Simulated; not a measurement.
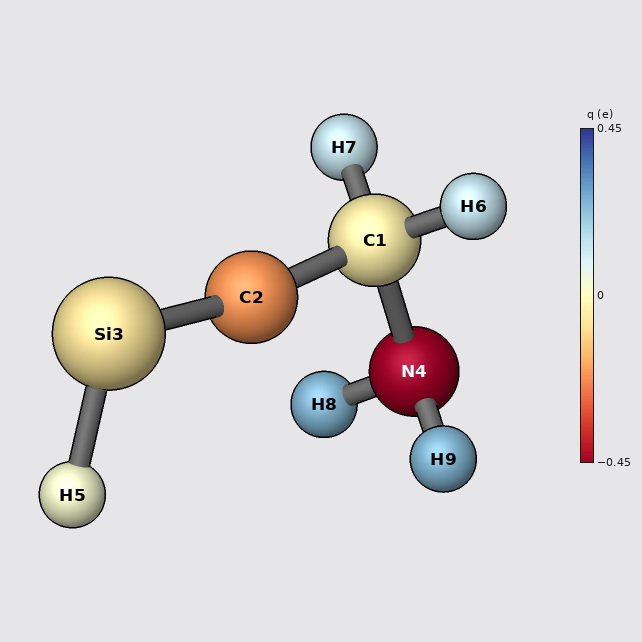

Atoms are coloured by their Mulliken charges. Computed geometry: PBE0-D4/def2-TZVP optimisation. No frequency run is at hand to confirm it as a minimum. Level of theory: RKS PBE0-D4/def2-TZVP.

List the Mulliken charges.

```
atom  value (e)
  C1      −0.04
  C2      −0.21
 Si3      −0.06
  N4      −0.45
  H5       0.03
  H6       0.13
  H7       0.13
  H8       0.24
  H9       0.24
```

Mulliken values depend strongly on the basis set and can even reverse the polarity of a bond.

Cost: the PBE0-D4/def2-TZVP run behind this (9 atoms in its input) took 32 s (wall time) on 2 threads of Arm Neoverse V1. The host was shared with other jobs. The program was a development build.
